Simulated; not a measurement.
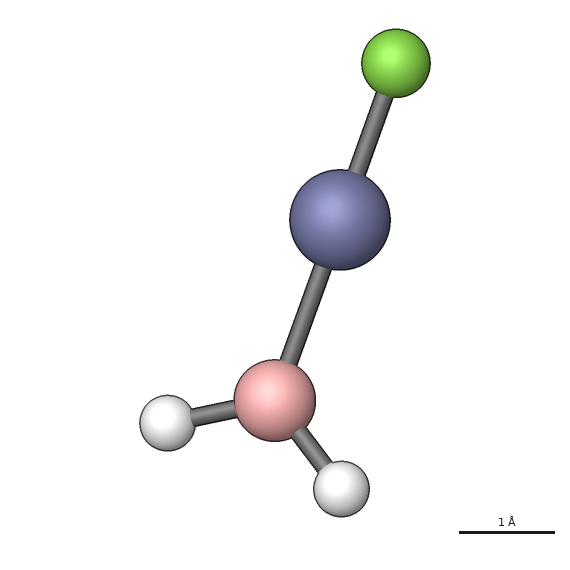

The picture shows a molecular structure as a ball-and-stick model. Colours: boron pink, zinc blue, fluorine green, hydrogen white.

Computed geometry: PBE0-D4/def2-TZVP optimisation. No frequency run is at hand to confirm it as a minimum.

Count the atoms of each element.

Answer. BFH₂Zn, 5 atoms: 1 boron, 1 fluorine, 2 hydrogen and 1 zinc.

How many bonds of each kind are drawn?

Answer. 2 B–H, 1 B–Zn, 1 F–Zn.

Give a SMILES string for it.

Answer. [BH2][Zn][F]

The PBE0-D4/def2-TZVP relaxation behind this (5 atoms in its input) took 6 s (wall time) on 2 threads of Intel Xeon 6975P-C. The host was shared, so the time is rough. The program was a development build.
